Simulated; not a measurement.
```sh
dft run in.yaml --threads 2 --pin off --events-out ev --progress --plain --max-ram 4352MiB
```

```yaml
crystal:
  periodic: [false, false, false]
  atoms:
    - {symbol: S, position_ang: [-0.645745, -1.311068, -0.809609]}
    - {symbol: C, position_ang: [-0.058540, 0.084531, 0.108196]}
    - {symbol: S, position_ang: [1.206250, -0.362543, 1.329469]}
    - {symbol: H, position_ang: [-0.924704, 0.545380, 0.593224]}
    - {symbol: H, position_ang: [0.332839, 0.809294, -0.612504]}
    - {symbol: H, position_ang: [1.402509, 0.880502, 1.805810]}
basis:
  gaussian: {orbitals: def2-TZVPP}
magnetization: {spin_polarized: true, initial_magnetization: 1}
hamiltonian: {xc: pbe, dispersion: d4}
```

Work out the structure from the coordinates.

The molecule is CH₃S₂. The point group is Cs. It is an open-shell species. Coordination: 1 C tetrahedral; 1 S bent.

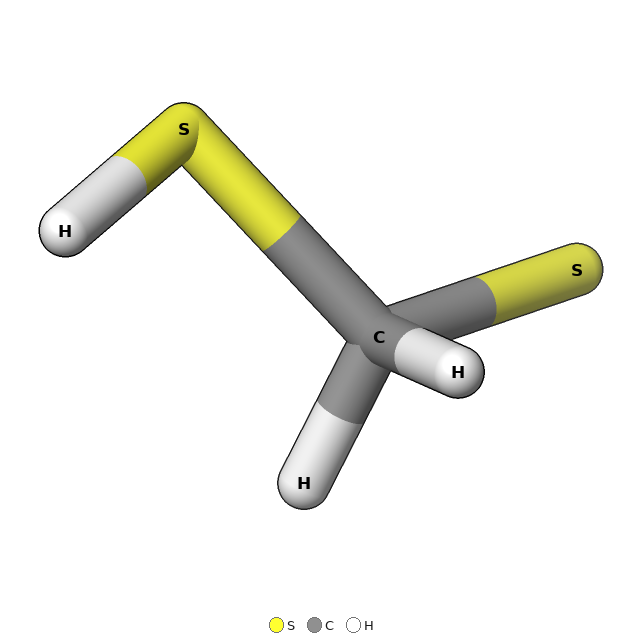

The PBE-D4/def2-TZVPP run behind this (6 atoms in its input) needed 6 s of wall time on 2 threads of Arm Neoverse V1. The host was shared, so the time is rough. The program was a development build.
